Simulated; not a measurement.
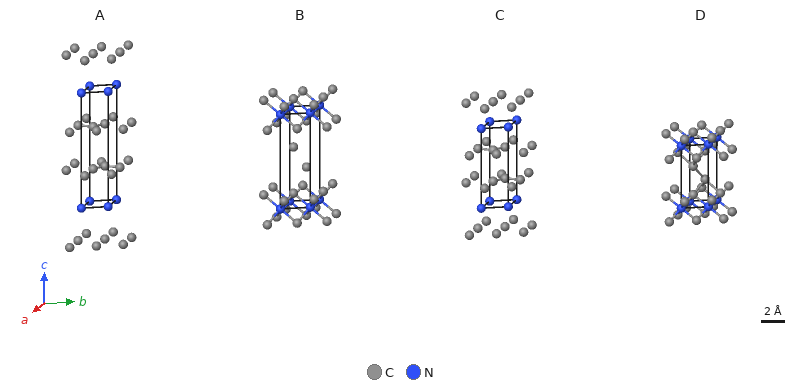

4 geometries from one relaxation of a crystal of C4N (a generated structure, set up in P-3m1) (coarse preliminary run), in shuffled order. A ball-and-stick model of the cell of the calculation, seen slightly off an axis.

Computed with DFT PBE, scalar-relativistic, plane waves, PAW. Settings: plane-wave cutoff 420 eV; k-point mesh 6 × 6 × 2; occupations gaussian; smearing width 0.1 eV; no spin polarisation; cell and atoms relaxed; force threshold 0.04 eV/Å; at most 70 steps.

**Put them in the order of the run, from the start to the converged end.**

B, D, C, A. They are steps 0, 7, 15, 29, at +16.966 eV per cell of the calculation, +10.700 eV per cell of the calculation, +1.130 eV per cell of the calculation relative to the last. The largest moves relative to the cell, 1.94 Å, are those of C atoms. N stays in place. Cell: a = b 2.705 → 2.434 Å (−10.0 %), c 8.697 → 10.611 Å (+22.0 %). Volume −1.2 %. Among the contacts that change: C–N 1.949 → 3.645 Å, C–C 2.625 → 1.405 Å. New near contacts form: C–C (2.63 → 1.41 Å). The space group (tolerance 0.01 Å) goes from P-3m1 (No. 164) to P6/mmm (No. 191). Over 26 accepted moves (29 points after the start) the energy falls by 16.966 eV per cell of the calculation. The largest force component goes from 1.9 to 0.0037 eV/Å. Pressure: −29.51 GPa at the start and 0.07 GPa at the end. At 3 points the geometry stayed and the basis and grid were re-selected for the new cell (energy shift of 29.3 meV per cell of the calculation at most each time).

Limits of the set-up: the k-point mesh may be coarse for a cell with partly filled bands.

Timing: the PBE cell relaxation behind this (5 atoms in its input) took 22 s of wall time on one thread of Intel Xeon Platinum 8488C (Sapphire Rapids), with a peak memory of 0.37 GiB. The command was `dft run input.yaml --threads 1 --pin off --max-ram 2560MiB --backend cpu --events-out ev --progress --plain --runs-dir out`. The host was shared with other jobs. The program was a development build.
